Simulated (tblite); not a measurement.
## Geometry relaxation, with input and output: C14H34Si14

The run: geometry relaxation of C14H34Si14. Method and program: GFN2-xTB geometry optimisation, gas phase (tblite 0.8.0).

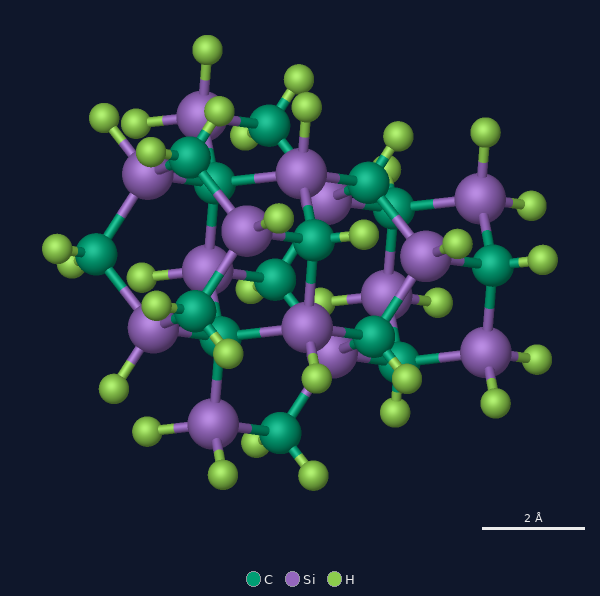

Fig. 1: The input geometry (ball-and-stick view, seen at a tilt). Bond lengths as drawn: C–H 1.08 to 1.09 Å, C–Si 1.88 to 1.90 Å and H–Si 1.43 to 1.45 Å.

## Input file
```
{"job": {"kind": "relax", "xc": "GFN2-xTB", "basis": "xTB"}, "charge": 0, "multiplicity": 1}
C     -3.078100    -1.494700     0.951800
Si    -3.086200    -1.490300    -0.941500
C      0.005200     2.064800    -1.562900
C      1.540800     1.181500     0.947200
Si    -0.001000     2.065900    -3.448400
Si     1.538200     1.176600    -0.937200
C      1.541600     1.178800    -4.084400
C      1.544900    -0.600200    -1.562400
C      3.085700    -1.495000     0.953000
Si     1.538700    -0.603700    -3.450200
Si     3.080900    -1.494100    -0.936700
C     -1.544000     1.175100     0.953400
Si    -1.544900     1.177800    -0.929600
C     -1.539300     1.176500    -4.083800
C     -1.543700    -0.597800    -1.563700
C     -0.001900    -1.492300     0.959700
Si    -1.541100    -0.601000    -3.450900
Si    -0.001100    -1.496300    -0.935600
C     -0.000600    -1.491100    -4.078600
C      0.002800     2.068000     3.473300
Si    -0.002300     2.070900     1.584200
Si     1.540600     1.178600     4.099700
C      1.544900    -0.598300     3.477200
Si     1.537300    -0.607200     1.581200
Si    -1.541000     1.179700     4.100800
C     -1.547600    -0.603800     3.473100
Si    -1.540800    -0.600600     1.582000
Si    -0.000600    -1.492300     4.101100
H     -3.972400    -0.978600     1.314700
H     -3.081900    -2.520100     1.320100
H     -4.255100    -0.813400    -1.415700
H     -3.084900    -2.849200    -1.414400
H     -0.001000     3.094800    -1.202400
H      2.433600     1.689600     1.320400
H      0.001200     3.426500    -3.935100
H      2.717700     1.858100    -1.417500
H      2.430700     1.691000    -3.721900
H      1.542400     1.179600    -5.173700
H      3.974100    -0.982900     1.316600
H      3.078200    -2.517100     1.317900
H      2.717100    -1.284000    -3.928000
H      4.264600    -0.819600    -1.410900
H      3.087900    -2.849500    -1.418200
H     -2.428900     1.690400     1.314900
H     -2.720900     1.857600    -1.412200
H     -2.433400     1.692500    -3.721200
H     -1.539100     1.177200    -5.171700
H     -0.000300    -2.517900     1.319000
H     -2.715600    -1.281300    -3.931600
H      0.001900    -2.849800    -1.412600
H     -0.000900    -1.500200    -5.168000
H      0.006600    -2.519200    -3.718100
H     -0.000400     3.094300     3.834100
H     -0.003400     3.423100     1.099700
H      2.717900     1.855000     3.621400
H      1.541000     1.180100     5.540500
H      2.438100    -1.122400     3.832100
H     -2.714500     1.863500     3.619200
H     -1.541400     1.176400     5.543900
H     -2.432400    -1.114700     3.833000
H     -0.003800    -1.492000     5.541400
H      0.003900    -2.850800     3.618000
```

The first line tells a small driver script what to run in tblite; the rest is the geometry in Å.

Launch command:
```bash
OMP_NUM_THREADS=4 python <driver script> task.json out
```

## What the program printed
```
step      E/eV     max force
  0   -1944.04703    1.088
  1   -1944.22448    0.577
  2   -1944.33746    0.421
  3   -1944.40787    0.511
  4   -1944.48431    0.429
  5   -1944.52835    0.286
  6   -1944.55657    0.226
  7   -1944.57607    0.242
  8   -1944.59714    0.279
  9   -1944.62205    0.227
 10   -1944.64324    0.239
 11   -1944.65766    0.217
 12   -1944.66833    0.161
 13   -1944.67651    0.140
 14   -1944.68320    0.164
 15   -1944.68865    0.135
 16   -1944.69266    0.106
 17   -1944.69562    0.081
 18   -1944.69812    0.104
 19   -1944.70067    0.096
 20   -1944.70316    0.086
 21   -1944.70498    0.076
 22   -1944.70606    0.054
 23   -1944.70694    0.050
 24   -1944.70811    0.063
 25   -1944.70962    0.076
 26   -1944.71103    0.062
 27   -1944.71193    0.048
 28   -1944.71249    0.039
 29   -1944.71304    0.038
 30   -1944.71374    0.044
 31   -1944.71458    0.052
 32   -1944.71547    0.054
 33   -1944.71627    0.040
 34   -1944.71680    0.036
 35   -1944.71708    0.022
 36   -1944.71723    0.020
```

## Summary

- outcome: converged
- total energy: −1944.7172 eV
- HOMO: −9.50 eV
- LUMO: −4.99 eV
- point group: Cs
- dipole moment: 0.81 D
- hardware: 4 CPU threads, shared host
- wall time: 7.2 s (CPU time 10 s)
- peak memory: 0.14 GiB

Hardware: 4 threads of Arm Neoverse N1. The machine was shared with other jobs.
